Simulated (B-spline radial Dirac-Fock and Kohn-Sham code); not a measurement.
The ion Th⁴⁺ ([Rn]). Computed with a B-spline radial atomic code: Thomson × f² and Klein–Nishina × S on Dirac–Fock densities, without anomalous dispersion.

Before looking at the plot, say what to expect. Its caption: Coherent and incoherent photon scattering cross sections against photon energy, computed at the marked points and joined by straight lines.

Coherent scattering falls from 4790 b at 1.00 keV to 5.18 b at 500 keV. Incoherent scattering is largest at 100 keV among the points computed (35.0 b), and it overtakes the coherent part between 100 keV and 500 keV.

The computed plot:

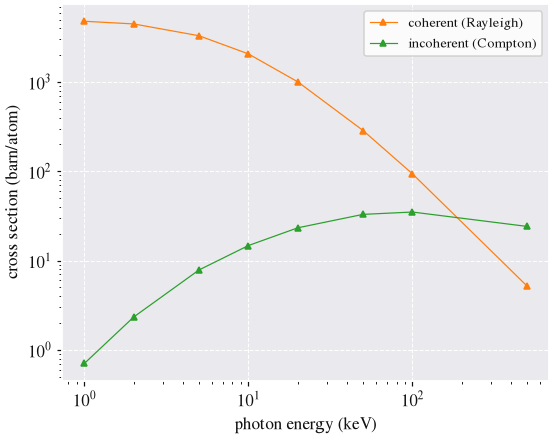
